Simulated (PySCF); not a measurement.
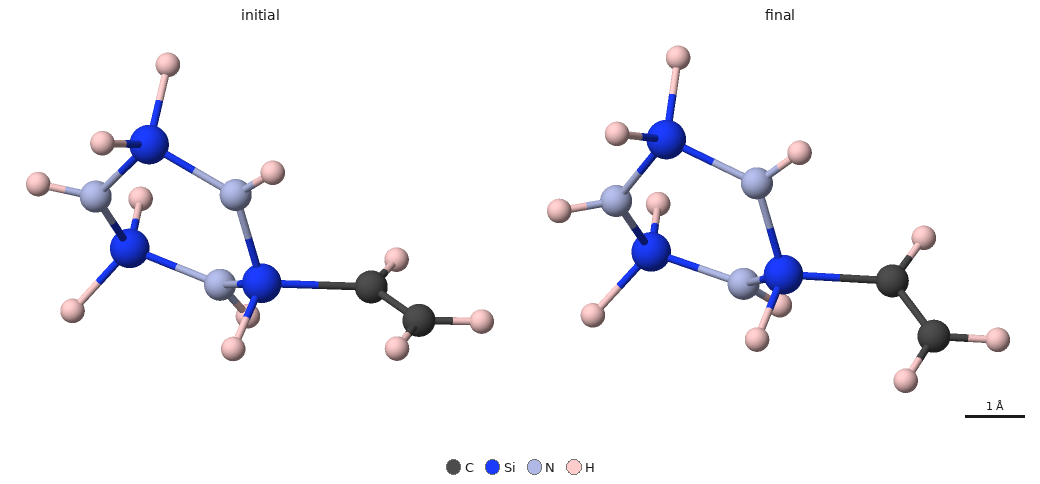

The structure of C₂H₁₁N₃Si₃ before (left) and after (right) a relaxation, at one scale.

A ball-and-stick model, seen from a free direction.

The start comes from GFN2-xTB.

Level of theory: PBE0-D3(BJ)/def2-SVP geometry optimisation, gas phase (PySCF 2.14.0, density-fitted response routines). 

Describe what moved and what it gained.

Answer. After 13 geometry steps the energy has fallen by 19.9 kJ/mol. The atom that moves furthest after the best rigid fit is an H atom (0.69 Å). Largest moves by element: H 0.69 Å, C 0.30 Å, N 0.20 Å, Si 0.16 Å. Some distances before and after: H–Si 1.475 → 1.497 Å, C–H 1.078 → 1.097 Å, N–Si 1.729 → 1.746 Å, C–C 1.321 → 1.338 Å. Among the angles between lasting bonds that change: H–Si–H 111.2° → 106.9°, C–Si–H 111.3° → 107.2°, N–Si–H 111.7° → 115.0°. Among other motions, torsion angles change about C–Si by about 25°.

The PBE0-D3(BJ)/def2-SVP geometry optimisation behind this (19 atoms in its input) took 4.6 min on one thread of AMD EPYC 7R43, with a peak memory of 0.78 GiB. The host was shared with other jobs.
